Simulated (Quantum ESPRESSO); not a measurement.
# NaCl, rock salt type, strained in the (001) plane, stepped through biaxial strain in the plane, part 2 of 6

Aim: how the results for NaCl, rock salt type, strained in the (001) plane change with biaxial strain in the plane.

Quantum ESPRESSO 7.5; plane-wave DFT, PBE, GBRV ultrasoft pseudopotentials.

So far. Step 2 (Variable-cell relaxation of the reference):  The last row is no step: it is a fresh SCF in the final cell with a new plane-wave basis, +0 meV from the row before.

## (3) Relaxing cell and ions, -4 %

What the set-up leaves free in this member is relaxed.

The input, m0.relax.in:

```
&control
  prefix = 'm0.relax'
  outdir = './out'
  pseudo_dir = './pseudo'
  nstep = 40
  forc_conv_thr = 0.001
  calculation = 'vc-relax'
/
&system
  ibrav = 0
  nat = 4
  ntyp = 2
  ecutwfc = 50
  ecutrho = 250
  occupations = 'fixed'
/
&electrons
  conv_thr = 1e-10
  mixing_beta = 0.6
  electron_maxstep = 120
/
&ions
/
&cell
  cell_dofree = 'z'
  press_conv_thr = 0.3
/
ATOMIC_SPECIES
  Na  22.9898  na_pbe_v1.5.uspp.F.UPF
  Cl  35.4500  cl_pbe_v1.4.uspp.F.UPF
CELL_PARAMETERS angstrom
  3.86943300864000 0.00000000000000 0.00000000000000
  0.00000000000000 3.86943300864000 0.00000000000000
  0.00000000000000 0.00000000000000 5.70021677800000
ATOMIC_POSITIONS crystal
  Na  0.000000000000 0.000000000000 0.000000000000
  Cl  0.500000000000 0.500000000000 0.000000000000
  Na  0.500000000000 0.500000000000 0.500000000000
  Cl  0.000000000000 0.000000000000 0.500000000000
K_POINTS automatic
  6 6 6 0 0 0
```

The run is started by

```sh
> OMP_NUM_THREADS=1 mpirun -n 4 pw.x -nk 4 -in m0.relax.in > m0.relax.out
```

The log of the run:

```text
[banner, memory and clock lines left out]
Program PWSCF v.7.5 starts
[citation notice left out]

[...]
Message from routine setup:
[...]
bravais-lattice index     =            0
     lattice parameter (alat)  =       7.3122  a.u.
     unit-cell volume          =     575.9472 (a.u.)^3
     number of atoms/cell      =            4
     number of atomic types    =            2
     number of electrons       =        32.00
     number of Kohn-Sham states=           16
     kinetic-energy cutoff     =      50.0000  Ry
     charge density cutoff     =     250.0000  Ry
     scf convergence threshold =      1.0E-10
     mixing beta               =       0.6000
     number of iterations used =            8  plain     mixing
     energy convergence thresh.=      1.0E-04
     force convergence thresh. =      1.0E-03
     press convergence thresh. =      3.0E-01
     Exchange-correlation=  SLA  PW   PBX  PBC
                           (   1   4   3   4   0   0   0)
     nstep                     =           40

[...]
PseudoPot. # 1 for Na read from file:
     ./pseudo/na_pbe_v1.5.uspp.F.UPF
     Pseudo is Ultrasoft, Zval =  9.0
     Generated by new atomic code, or converted to UPF format
     Using radial grid of  819 points,  5 beta functions with:
                l(1) =   0
                l(2) =   0
                l(3) =   1
                l(4) =   1
                l(5) =   2
     Q(r) pseudized with  8 coefficients,  rinner =    1.250   1.250   1.250
                                                       1.250   1.250

     PseudoPot. # 2 for Cl read from file:
     ./pseudo/cl_pbe_v1.4.uspp.F.UPF
     Pseudo is Ultrasoft + core correction, Zval =  7.0
     Generated by new atomic code, or converted to UPF format
     Using radial grid of  909 points,  6 beta functions with:
                l(1) =   0
                l(2) =   0
                l(3) =   1
                l(4) =   1
                l(5) =   2
                l(6) =   2
     Q(r) pseudized with  8 coefficients,  rinner =    1.300   1.300   1.300
                                                       1.300   1.300

     atomic species   valence    mass     pseudopotential
     Na                9.00    22.98980     Na( 1.00)
     Cl                7.00    35.45000     Cl( 1.00)

     16 Sym. Ops., with inversion, found

[...]
number of k points=    40
[...]
Dense  grid:    38475 G-vectors     FFT dimensions: (  40,  40,  60)

     Smooth grid:    27485 G-vectors     FFT dimensions: (  36,  36,  50)

     Initial potential from superposition of free atoms

     starting charge      31.9874, renormalised to      32.0000

     negative rho (up, down):  2.948E-02 0.000E+00
     Starting wfcs are   18 randomized atomic wfcs

     per-process dynamical memory:    42.5 Mb

     Self-consistent Calculation

     iteration #  1     ecut=    50.00 Ry     beta= 0.60
     Davidson diagonalization with overlap
     ethr =  1.00E-02,  avg # of iterations =  1.0

     Threshold (ethr) on eigenvalues was too large:
     Diagonalizing with lowered threshold

     Davidson diagonalization with overlap
     ethr =  3.60E-04,  avg # of iterations =  1.8

     negative rho (up, down):  3.033E-02 0.000E+00

     total energy              =    -257.77337884 Ry
     estimated scf accuracy    <       0.10267862 Ry

     iteration #  2     ecut=    50.00 Ry     beta= 0.60
[...]
negative rho (up, down):  2.944E-02 0.000E+00

[...]
total energy              =    -257.80154367 Ry
     estimated scf accuracy    <       0.00882197 Ry

     iteration #  3     ecut=    50.00 Ry     beta= 0.60
[...]
negative rho (up, down):  2.870E-02 0.000E+00

[...]
total energy              =    -257.80277461 Ry
     estimated scf accuracy    <       0.00083009 Ry

     iteration #  4     ecut=    50.00 Ry     beta= 0.60
[...]
negative rho (up, down):  2.877E-02 0.000E+00

[...]
total energy              =    -257.80296008 Ry
     estimated scf accuracy    <       0.00018843 Ry

     iteration #  5     ecut=    50.00 Ry     beta= 0.60
[...]
negative rho (up, down):  2.882E-02 0.000E+00

[...]
total energy              =    -257.80296752 Ry
     estimated scf accuracy    <       0.00002133 Ry

     iteration #  6     ecut=    50.00 Ry     beta= 0.60
[...]
negative rho (up, down):  2.879E-02 0.000E+00

[...]
total energy              =    -257.80297693 Ry
     estimated scf accuracy    <       0.00001417 Ry

     iteration #  7     ecut=    50.00 Ry     beta= 0.60
[...]
negative rho (up, down):  2.878E-02 0.000E+00

[...]
total energy              =    -257.80297940 Ry
     estimated scf accuracy    <       0.00000022 Ry

     iteration #  8     ecut=    50.00 Ry     beta= 0.60
[...]
negative rho (up, down):  2.877E-02 0.000E+00

[...]
total energy              =    -257.80297982 Ry
     estimated scf accuracy    <          1.2E-09 Ry

     iteration #  9     ecut=    50.00 Ry     beta= 0.60
[...]
negative rho (up, down):  2.876E-02 0.000E+00

[...]
total energy              =    -257.80297982 Ry
     estimated scf accuracy    <          1.6E-10 Ry

     iteration # 10     ecut=    50.00 Ry     beta= 0.60
[...]
negative rho (up, down):  2.876E-02 0.000E+00

[...]
End of self-consistent calculation

          k = 0.0000 0.0000 0.0000 (  3445 PWs)   bands (ev):

   -47.4372 -47.4360 -19.3802 -19.3618 -19.3618 -19.3564 -19.3532 -19.3532
   -11.3960 -10.9864  -0.4306   0.7985   0.7985   1.3747   1.3747   1.3981

          k = 0.0000 0.0000 0.1131 (  3440 PWs)   bands (ev):

   -47.4371 -47.4361 -19.3791 -19.3612 -19.3612 -19.3585 -19.3537 -19.3537
   -11.3668 -11.0118  -0.3546   0.8330   0.8330   1.1977   1.3313   1.3313

[...]
highest occupied level (ev):     1.3981

!    total energy              =    -257.80297982 Ry
     estimated scf accuracy    <          8.3E-11 Ry

     The total energy is the sum of the following terms:
     one-electron contribution =    -159.71955277 Ry
     hartree contribution      =      89.60409064 Ry
     xc contribution           =     -47.85005441 Ry
     ewald contribution        =    -139.83746328 Ry

     convergence has been achieved in  10 iterations

     negative rho (up, down):  2.876E-02 0.000E+00

     Forces acting on atoms (cartesian axes, Ry/au):

     atom    1 type  1   force =     0.00000000    0.00000000    0.00000000
     atom    2 type  2   force =     0.00000000    0.00000000    0.00000000
     atom    3 type  1   force =     0.00000000    0.00000000    0.00000000
     atom    4 type  2   force =     0.00000000    0.00000000    0.00000000

     Total force =     0.000000     Total SCF correction =     0.000000

     Computing stress (Cartesian axis) and pressure

     negative rho (up, down):  2.876E-02 0.000E+00
          total   stress  (Ry/bohr**3)                   (kbar)     P=       24.95
   0.00021861   0.00000000   0.00000000           32.16        0.00        0.00
   0.00000000   0.00021861   0.00000000            0.00       32.16        0.00
   0.00000000   0.00000000   0.00007152            0.00        0.00       10.52

     BFGS Geometry Optimization
     Energy error            =      7.4E-05 Ry
     Gradient error          =      0.0E+00 Ry/Bohr
     Cell gradient error     =      1.1E+01 kbar

     number of scf cycles    =   1
     number of bfgs steps    =   0

     enthalpy           new  =    -257.8029798243 Ry

     new trust radius        =       0.0085815911 bohr
     new conv_thr            =            1.0E-10 Ry

     new unit-cell volume =    576.97690 a.u.^3 (    85.49916 Ang^3 )
     density =      2.27000 g/cm^3

CELL_PARAMETERS (angstrom)
   3.869433009   0.000000000   0.000000000
   0.000000000   3.869433009   0.000000000
   0.000000000   0.000000000   5.710408272

ATOMIC_POSITIONS (crystal)
Na               0.0000000000        0.0000000000        0.0000000000
Cl               0.5000000000        0.5000000000        0.0000000000
Na               0.5000000000        0.5000000000        0.5000000000
Cl               0.0000000000        0.0000000000        0.5000000000

[...]
NEW-OLD atomic charge density approx. for the potential
     New effective cutoffs (rho, wfc):  249.90   49.99

     negative rho (up, down):  2.878E-02 0.000E+00

     per-process dynamical memory:    83.3 Mb

[...]
!    total energy              =    -257.80305008 Ry
[...]
Total force =     0.000000     Total SCF correction =     0.000000
[...]
number of bfgs steps    =   1
[...]
WARNING: bfgs curvature condition failed, Theta= 0.881
     new trust radius        =       0.0128608947 bohr
[...]
!    total energy              =    -257.80314295 Ry
[...]
Total force =     0.000000     Total SCF correction =     0.000000
[...]
number of bfgs steps    =   2
[...]
new trust radius        =       0.0192655714 bohr
[...]
!    total energy              =    -257.80325512 Ry
[...]
Total force =     0.000000     Total SCF correction =     0.000000
[...]
number of bfgs steps    =   3
[...]
new trust radius        =       0.0288406628 bohr
[...]
!    total energy              =    -257.80336570 Ry
[...]
Total force =     0.000000     Total SCF correction =     0.000000
[...]
number of bfgs steps    =   4
[...]
new trust radius        =       0.0332259765 bohr
[...]
!    total energy              =    -257.80341366 Ry
[...]
Total force =     0.000000     Total SCF correction =     0.000000
[...]
Self-consistent Calculation

     iteration #  1     ecut=    50.00 Ry     beta= 0.60
     Davidson diagonalization with overlap
     ethr =  1.00E-06,  avg # of iterations =  7.3

     negative rho (up, down):  3.025E-02 0.000E+00

     total energy              =    -257.77877472 Ry
     estimated scf accuracy    <       0.09758645 Ry

[...]
iteration # 11     ecut=    50.00 Ry     beta= 0.60
[...]
negative rho (up, down):  2.888E-02 0.000E+00

[...]
End of self-consistent calculation

          k = 0.0000 0.0000 0.0000 (  3477 PWs)   bands (ev):

   -47.6383 -47.6373 -19.5801 -19.5601 -19.5601 -19.5590 -19.5528 -19.5528
   -11.5161 -11.1445  -0.5443   0.6789   0.6789   1.2011   1.2011   1.2339

          k = 0.0000 0.0000 0.1108 (  3517 PWs)   bands (ev):

   -47.6382 -47.6373 -19.5790 -19.5608 -19.5596 -19.5596 -19.5533 -19.5533
   -11.4901 -11.1681  -0.4676   0.7104   0.7104   1.0432   1.1620   1.1620

[...]
highest occupied level (ev):     1.2339

!    total energy              =    -257.80344908 Ry
     estimated scf accuracy    <          6.9E-13 Ry

     The total energy is the sum of the following terms:
     one-electron contribution =    -161.50830824 Ry
     hartree contribution      =      90.28894278 Ry
     xc contribution           =     -47.83587938 Ry
     ewald contribution        =    -138.74820423 Ry

     convergence has been achieved in  11 iterations

     negative rho (up, down):  2.888E-02 0.000E+00

     Forces acting on atoms (cartesian axes, Ry/au):

     atom    1 type  1   force =     0.00000000    0.00000000    0.00000000
     atom    2 type  2   force =     0.00000000    0.00000000    0.00000000
     atom    3 type  1   force =     0.00000000    0.00000000    0.00000000
     atom    4 type  2   force =     0.00000000    0.00000000    0.00000000

     Total force =     0.000000     Total SCF correction =     0.000000

     Computing stress (Cartesian axis) and pressure

     negative rho (up, down):  2.888E-02 0.000E+00
          total   stress  (Ry/bohr**3)                   (kbar)     P=       19.42
   0.00019683   0.00000000   0.00000000           28.95        0.00        0.00
   0.00000000   0.00019683   0.00000000            0.00       28.95        0.00
   0.00000000   0.00000000   0.00000240            0.00        0.00        0.35

[...]
```

Run time: 57 s. Hardware: 4 MPI ranks of Intel Xeon Platinum 8375C at 2.90GHz (Ice Lake), shared host; peak memory 0.46 GiB.

Relaxation path:

| step | energy less that of the first step (eV) | largest force (eV/Å) | volume (Å³) |
| --- | --- | --- | --- |
| 1 | 0.0000 | 0.0000 | 85.35 |
| 2 | -0.0010 | 0.0000 | 85.50 |
| 3 | -0.0022 | 0.0000 | 85.73 |
| 4 | -0.0037 | 0.0000 | 86.07 |
| 5 | -0.0053 | 0.0000 | 86.59 |
| 6 | -0.0059 | 0.0000 | 87.18 |
| 7 | -0.0064 | 0.0000 | 87.18 |

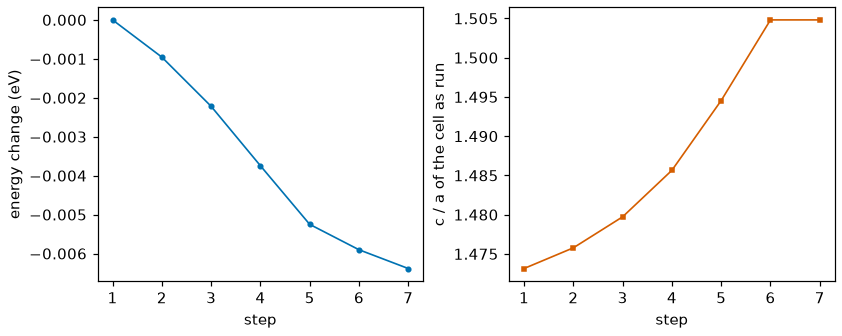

Energy and cell shape along the relaxation.

| conventional cell, symmetrised | before | after | change |
| --- | --- | --- | --- |
| a (Å) | 3.869 | 3.869 | +0.0 % |
| b (Å) | 3.869 | 3.869 | +0.0 % |
| c (Å) | 5.700 | 5.823 | +2.1 % |
| volume (Å³/atom) | 21.34 | 21.80 | +2.1 % |

Final coordinates:

```xyz
4
Lattice="3.8694 0.0000 0.0000 0.0000 3.8694 0.0000 0.0000 0.0000 5.8228" Properties=species:S:1:pos:R:3 pbc="T T T"
Na    0.0000    0.0000    0.0000
Cl    1.9347    1.9347    0.0000
Na    1.9347    1.9347    2.9114
Cl    0.0000    0.0000    2.9114
```

 The last row is no step: it is a fresh SCF in the final cell with a new plane-wave basis, -0 meV from the row before.

Numbers from this step:

| Quantity | Value |
| --- | --- |
| free energy | -3507.5946 eV |
| valence top, on the run's zero | 1.234 eV |

## (4) SCF with pw.x, -4 %

The self-consistent run of this member.

The input, m0.scf.in:

```
&control
  prefix = 'm0.scf'
  outdir = './out'
  pseudo_dir = './pseudo'
  calculation = 'scf'
  tprnfor = .true.
/
&system
  ibrav = 0
  nat = 4
  ntyp = 2
  ecutwfc = 40
  ecutrho = 200
  occupations = 'fixed'
  nbnd = 20
/
&electrons
  conv_thr = 1e-09
  mixing_beta = 0.6
  electron_maxstep = 120
/
ATOMIC_SPECIES
  Na  22.9898  na_pbe_v1.5.uspp.F.UPF
  Cl  35.4500  cl_pbe_v1.4.uspp.F.UPF
CELL_PARAMETERS angstrom
  3.86943300900000 0.00000000000000 0.00000000000000
  0.00000000000000 3.86943300900000 0.00000000000000
  0.00000000000000 0.00000000000000 5.82276740300000
ATOMIC_POSITIONS crystal
  Na  0.000000000000 0.000000000000 0.000000000000
  Cl  0.500000000000 0.500000000000 0.000000000000
  Na  0.500000000000 0.500000000000 0.500000000000
  Cl  0.000000000000 0.000000000000 0.500000000000
K_POINTS automatic
  6 6 6 0 0 0
```

The run is started by

```sh
> OMP_NUM_THREADS=1 mpirun -n 4 pw.x -nk 4 -in m0.scf.in > m0.scf.out
```

The log of the run:

```text
[banner, memory and clock lines left out]
Program PWSCF v.7.5 starts
[citation notice left out]

[...]
Message from routine setup:
[...]
bravais-lattice index     =            0
     lattice parameter (alat)  =       7.3122  a.u.
     unit-cell volume          =     588.3296 (a.u.)^3
     number of atoms/cell      =            4
     number of atomic types    =            2
     number of electrons       =        32.00
     number of Kohn-Sham states=           20
     kinetic-energy cutoff     =      40.0000  Ry
     charge density cutoff     =     200.0000  Ry
     scf convergence threshold =      1.0E-09
     mixing beta               =       0.6000
     number of iterations used =            8  plain     mixing
     Exchange-correlation=  SLA  PW   PBX  PBC
                           (   1   4   3   4   0   0   0)

[...]
PseudoPot. # 1 for Na read from file:
     ./pseudo/na_pbe_v1.5.uspp.F.UPF
     Pseudo is Ultrasoft, Zval =  9.0
     Generated by new atomic code, or converted to UPF format
     Using radial grid of  819 points,  5 beta functions with:
                l(1) =   0
                l(2) =   0
                l(3) =   1
                l(4) =   1
                l(5) =   2
     Q(r) pseudized with  8 coefficients,  rinner =    1.250   1.250   1.250
                                                       1.250   1.250

     PseudoPot. # 2 for Cl read from file:
     ./pseudo/cl_pbe_v1.4.uspp.F.UPF
     Pseudo is Ultrasoft + core correction, Zval =  7.0
     Generated by new atomic code, or converted to UPF format
     Using radial grid of  909 points,  6 beta functions with:
                l(1) =   0
                l(2) =   0
                l(3) =   1
                l(4) =   1
                l(5) =   2
                l(6) =   2
     Q(r) pseudized with  8 coefficients,  rinner =    1.300   1.300   1.300
                                                       1.300   1.300

     atomic species   valence    mass     pseudopotential
     Na                9.00    22.98980     Na( 1.00)
     Cl                7.00    35.45000     Cl( 1.00)

     16 Sym. Ops., with inversion, found

[...]
number of k points=    40
[...]
Dense  grid:    28077 G-vectors     FFT dimensions: (  36,  36,  50)

     Smooth grid:    20165 G-vectors     FFT dimensions: (  30,  30,  45)

     Initial potential from superposition of free atoms

     starting charge      31.9874, renormalised to      32.0000

     negative rho (up, down):  3.104E-02 0.000E+00
     Starting wfcs are   18 randomized atomic wfcs +    2 random wfcs

     per-process dynamical memory:    32.2 Mb

     Self-consistent Calculation

     iteration #  1     ecut=    40.00 Ry     beta= 0.60
     Davidson diagonalization with overlap
     ethr =  1.00E-02,  avg # of iterations =  5.2

     Threshold (ethr) on eigenvalues was too large:
     Diagonalizing with lowered threshold

     Davidson diagonalization with overlap
     ethr =  3.25E-04,  avg # of iterations =  2.6

     negative rho (up, down):  3.197E-02 0.000E+00

     total energy              =    -257.77659914 Ry
     estimated scf accuracy    <       0.09965477 Ry

     iteration #  2     ecut=    40.00 Ry     beta= 0.60
[...]
negative rho (up, down):  3.101E-02 0.000E+00

[...]
total energy              =    -257.80150484 Ry
     estimated scf accuracy    <       0.00817606 Ry

     iteration #  3     ecut=    40.00 Ry     beta= 0.60
[...]
negative rho (up, down):  3.030E-02 0.000E+00

[...]
total energy              =    -257.80289684 Ry
     estimated scf accuracy    <       0.00075845 Ry

     iteration #  4     ecut=    40.00 Ry     beta= 0.60
[...]
negative rho (up, down):  3.037E-02 0.000E+00

[...]
total energy              =    -257.80298057 Ry
     estimated scf accuracy    <       0.00003704 Ry

     iteration #  5     ecut=    40.00 Ry     beta= 0.60
[...]
negative rho (up, down):  3.035E-02 0.000E+00

[...]
total energy              =    -257.80298930 Ry
     estimated scf accuracy    <       0.00000209 Ry

     iteration #  6     ecut=    40.00 Ry     beta= 0.60
[...]
negative rho (up, down):  3.034E-02 0.000E+00

[...]
total energy              =    -257.80299020 Ry
     estimated scf accuracy    <       0.00000106 Ry

     iteration #  7     ecut=    40.00 Ry     beta= 0.60
[...]
negative rho (up, down):  3.034E-02 0.000E+00

[...]
total energy              =    -257.80299043 Ry
     estimated scf accuracy    <          1.5E-09 Ry

     iteration #  8     ecut=    40.00 Ry     beta= 0.60
[...]
negative rho (up, down):  3.034E-02 0.000E+00

[...]
End of self-consistent calculation

          k = 0.0000 0.0000 0.0000 (  2559 PWs)   bands (ev):

   -47.6388 -47.6378 -19.5804 -19.5604 -19.5604 -19.5593 -19.5531 -19.5531
   -11.5158 -11.1442  -0.5443   0.6788   0.6788   1.2010   1.2010   1.2339
     6.4319   8.8604   9.3955  11.9829

          k = 0.0000 0.0000 0.1108 (  2530 PWs)   bands (ev):

   -47.6388 -47.6379 -19.5794 -19.5611 -19.5599 -19.5599 -19.5536 -19.5536
   -11.4898 -11.1678  -0.4675   0.7104   0.7104   1.0433   1.1620   1.1620
     6.7374   8.9324   9.5030  12.0113

[...]
highest occupied, lowest unoccupied level (ev):     1.2339    6.4319

!    total energy              =    -257.80299043 Ry
     estimated scf accuracy    <          5.1E-10 Ry

     The total energy is the sum of the following terms:
     one-electron contribution =    -161.50723875 Ry
     hartree contribution      =      90.28800436 Ry
     xc contribution           =     -47.83555181 Ry
     ewald contribution        =    -138.74820423 Ry

     convergence has been achieved in   8 iterations

     negative rho (up, down):  3.034E-02 0.000E+00

     Forces acting on atoms (cartesian axes, Ry/au):

     atom    1 type  1   force =     0.00000000    0.00000000    0.00000000
     atom    2 type  2   force =     0.00000000    0.00000000    0.00000000
     atom    3 type  1   force =     0.00000000    0.00000000    0.00000000
     atom    4 type  2   force =     0.00000000    0.00000000    0.00000000

     Total force =     0.000000     Total SCF correction =     0.000000

[...]
```

Wall time 7.6 s (4 MPI ranks); peak memory 0.37 GiB; 30 s of CPU time.

Read from the output:

```
free energy                          : -3507.5884 eV
conduction bottom, on the run's zero : 6.432 eV
gap by band count                    : 5.198 eV
```

(Part 2 of 6 ends here.)

[Logs are printed without paths, hosts, clocks, repeated set-up lines and the standing remarks that a program may print on its own settings, such as how far it seeks lower states.]

[Hosts, paths, dates, database ids (printed as entryN), source tags and the programs' standing remarks are cut or masked in the printed files.]

[Maps of the electrostatic potential energy from the unnamed code leave out the sawtooth potential of an applied field or a dipole correction, so their vacuum need not be flat; planar profiles and work functions include it.]
